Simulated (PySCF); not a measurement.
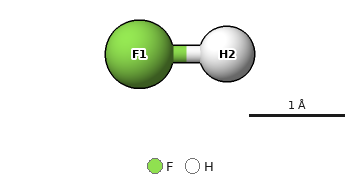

The input geometry of run A (ball-and-stick view, seen at a tilt; atoms are numbered from 1 in the order of the input).

## Two runs on HF

System: HF, SMILES F.
Method of run A: GIAO PBE0/STO-3G NMR shielding, non-relativistic, gas phase (PySCF 2.14.0).

The geometry comes from this level: PBE0-D3(BJ)/def2-SVP. Text and figures count atoms from 1; the logs count them from 0 in places.

The input, run A:
```
{"job": {"kind": "nmr", "xc": "PBE0", "basis": "STO-3G", "pop": true}, "charge": 0, "multiplicity": 1}
F      0.462732    -0.006667    -0.004642
H     -0.457212     0.009207    -0.023648
```

The first line tells a small driver script what to run in PySCF; the rest is the geometry in Å.

Command:
```bash
OMP_NUM_THREADS=1 python <driver script> task.json out
```

Hardware: 1 CPU thread, shared host.

Output (run A):
```
coarse grid: 1712 points
cycle   1  E = -98.8162607428  dE = -2.692e-03  |g| = 3.198e-01  |ddm| = 1.189e+00
cycle   2  E = -98.8525969501  dE = -3.634e-02  |g| = 1.548e-01  |ddm| = 8.058e-01
cycle   3  E = -98.8620863974  dE = -9.489e-03  |g| = 1.646e-03  |ddm| = 2.510e-01
cycle   4  E = -98.8620875823  dE = -1.185e-06  |g| = 2.701e-05  |ddm| = 3.105e-03
final grid: 16976 points
cycle   5  E = -98.8485783666  dE = -1.924e-06  |g| = 9.813e-04  |ddm| = 4.244e-03
cycle   6  E = -98.8485786554  dE = -2.889e-07  |g| = 4.609e-04  |ddm| = 2.207e-03
cycle   7  E = -98.8485787390  dE = -8.353e-08  |g| = 1.702e-06  |ddm| = 7.228e-04
cycle   8  E = -98.8485787390  dE = -1.279e-12  |g| = 8.647e-08  |ddm| = 3.414e-06
converged SCF energy = -98.8485787390

GIAO shielding tensors (ppm)
atom      isotropic    diamagn.    paramagn.     s11        s22        s33       span
  0 F      387.036     456.790     -69.754    341.339    341.339    478.429    137.091
  1 H       35.980      30.307       5.673     31.785     31.785     44.372     12.587
```

For run B the input was changed thus:
```diff
-"basis": "STO-3G"
+"basis": "def2-SVP"
```

What does this change do to the results?

The total energy of run B is 884.7 kcal/mol lower, which measures the change of settings and not a stability. The HOMO goes from −5.24 to −10.91 eV. The LUMO goes from 10.56 to 1.77 eV. The dipole moment goes from 1.23 to 1.86 D. Of all shieldings, the largest change is that of F1, by +34.2 ppm. The SCF takes 9 iterations against 8. The basis functions go from 6 to 19.

Output (run B):
```
coarse grid: 1712 points
cycle   1  E = -100.2027299483  dE = -3.797e-02  |g| = 5.271e-01  |ddm| = 1.012e+00
cycle   2  E = -100.1882328240  dE =  1.450e-02  |g| = 6.306e-01  |ddm| = 6.423e-01
cycle   3  E = -100.2485425690  dE = -6.031e-02  |g| = 1.582e-02  |ddm| = 3.381e-01
cycle   4  E = -100.2485782419  dE = -3.567e-05  |g| = 2.361e-03  |ddm| = 8.632e-03
cycle   5  E = -100.2485790344  dE = -7.925e-07  |g| = 1.314e-04  |ddm| = 1.220e-03
final grid: 16976 points
cycle   6  E = -100.2583659342  dE = -8.521e-06  |g| = 2.545e-03  |ddm| = 6.778e-03
cycle   7  E = -100.2583656189  dE =  3.152e-07  |g| = 2.958e-03  |ddm| = 2.813e-03
cycle   8  E = -100.2583669380  dE = -1.319e-06  |g| = 3.741e-05  |ddm| = 1.548e-03
cycle   9  E = -100.2583669383  dE = -2.313e-10  |g| = 7.022e-06  |ddm| = 2.464e-05
converged SCF energy = -100.2583669383

GIAO shielding tensors (ppm)
atom      isotropic    diamagn.    paramagn.     s11        s22        s33       span
  0 F      421.205     461.644     -40.439    391.069    391.069    481.475     90.406
  1 H       30.086      30.699      -0.613     23.152     23.152     43.955     20.803
```

The two runs side by side:

| quantity | run A | run B |
| --- | --- | --- |
| outcome | converged | converged |
| total energy (hartree) | −98.848579 | −100.258367 |
| HOMO (eV) | −5.24 | −10.91 |
| LUMO (eV) | 10.56 | 1.77 |
| dipole moment (D) | 1.23 | 1.86 |
| shielding of F1 (ppm) | 387.0 | 421.2 |
| shielding of H2 (ppm) | 36.0 | 30.1 |
| SCF iterations | 8 | 9 |
| basis functions | 6 | 19 |

Wall time of the runs with 2 atoms in the input: PBE0/STO-3G NMR shielding, 0.44 s; PBE0/def2-SVP NMR shielding, 0.85 s. They ran on one thread of Arm Neoverse N1. This isn't a like-for-like benchmark. The machines were shared, so the times are rough.
